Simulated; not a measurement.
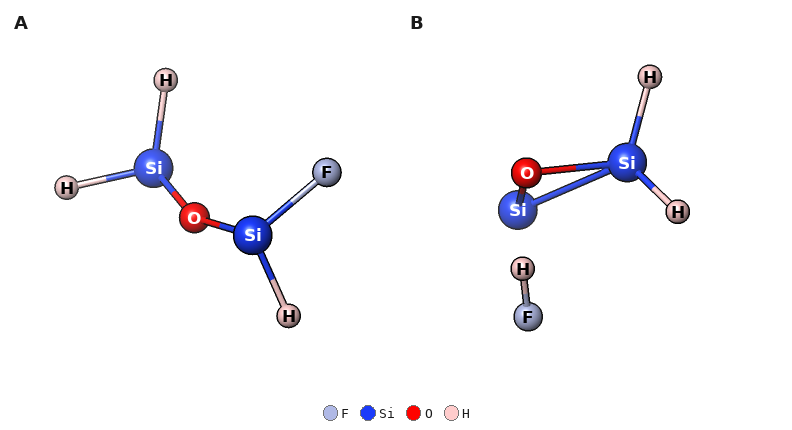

2 stationary structures of one formula. Geometries: PBE-D4/def2-SVP. Electronic energies: PBE-D4/def2-SVP, without zero-point energy. No frequency run is at hand to confirm each as a minimum. Each is one conformer, not always the lowest.

### Which structure is the most stable?

A is lowest (C1); B lies 63.5 kJ/mol above it (C1).

Run times: of two timed runs behind this (inputs of 7 atoms), the shorter took 22 s of wall time and the longer 32 s, on 2 threads of Arm Neoverse V1. The hosts were shared, and the program was a development build.
